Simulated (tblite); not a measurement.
# Polarizability calculation of H2O2

The run: polarizability calculation of H2O2, SMILES OO. Method and program: GFN2-xTB, R-SCC (tblite 0.8.0).

The geometry comes from this level: PBE0-D4/def2-TZVP.

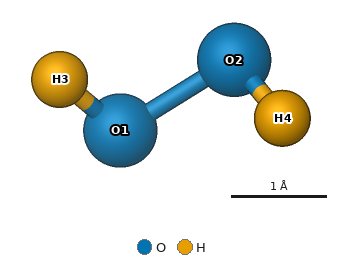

The structure as given in the input (ball-and-stick view, seen on its broad side; atoms are numbered from 1 in the order of the input). Bond lengths as drawn: H–O 0.96 Å and O–O 1.43 Å.

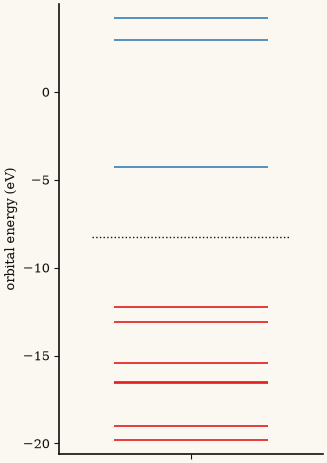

Orbital energies near the frontier; the dotted line parts filled from empty levels, and levels within 0.02 eV of each other stand side by side. Highest filled −12.26 eV, lowest empty −4.24 eV, 8.02 eV apart.

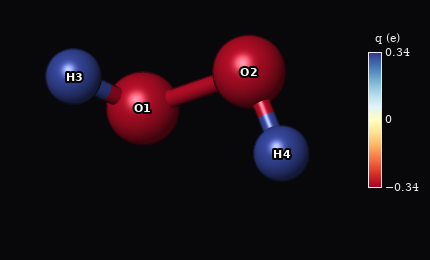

Mulliken charges, as the colour of each atom (ball-and-stick view, seen at a tilt; atoms are numbered from 1 in the order of the input). By element: O −0.32 and H +0.32 e.

The input that produced these results follows, with the program's output.

**The input (script.py)**
```python
import json
import numpy as np
from tblite.interface import Calculator
from tblite.library import ffi

symbols = ["O", "O", "H", "H"]
numbers = np.array([8, 8, 1, 1])
positions = np.array([  # bohr
    [-0.919919, -1.098120, 0.057826],
    [0.091274, 1.376477, 0.390984],
    [0.352245, -2.110824, 0.883258],
    [0.476400, 1.832656, -1.332068],
])

def dipole(field):
    xtb = Calculator("GFN2-xTB", numbers, positions, charge=0, uhf=0)
    xtb.set("verbosity", 0)
    xtb.set("accuracy", 0.1)
    xtb.add("electric-field", ffi.new("double[3]", list(field)))
    return xtb.singlepoint()

F = 0.0001  # field step, atomic units
res = dipole([0.0, 0.0, 0.0])
alpha = np.array([(dipole(F * v).get('dipole') - dipole(-F * v).get('dipole')) / (2 * F) for v in np.eye(3)])
print(f"E = {res.get('energy'):.8f} Eh")
print("polarizability tensor (bohr^3)")
for row in alpha:
    print("".join(f"{v:12.4f}" for v in row))
w = np.linalg.eigvalsh((alpha + alpha.T) / 2)
print("principal values", np.round(w, 3), " isotropic %.3f" % w.mean())
out = {k: np.asarray(res.get(k)).tolist() for k in ("energy", "gradient", "charges", "dipole", "orbital-energies", "orbital-occupations")}
out.update(symbols=symbols, positions=(positions * 0.529177210903).tolist(), alpha=alpha.tolist())
json.dump(out, open("results.json", "w"))
```

Command:
```bash
python script.py
```

**The program's output**
```
E = -9.05220807 Eh
polarizability tensor (bohr^3)
      2.8116      1.4785      0.3501
      1.4795      9.6475     -1.9313
      0.3499     -1.9327      3.9694
principal values [ 2.126  3.834 10.469]  isotropic 5.476
```

**Summary**

| quantity | value |
| --- | --- |
| outcome | converged |
| total energy | −9.052208 hartree |
| basis functions | 10 |
| largest force | 0.536 eV/Å |
| HOMO | −12.26 eV |
| LUMO | −4.24 eV |
| dipole moment | 2.20 D |
| hardware | 1 thread of Intel Xeon (Granite Rapids), 192 GiB of memory available, shared host |
| peak memory | 0.11 GiB |

Settings chosen away from the usual ones: displacement.

Timing: the tblite run behind this (4 atoms in its input) took 0.1 s of wall time on one thread of Intel Xeon 6975P-C (Granite Rapids). The machine was shared with other jobs, which can slow a run.
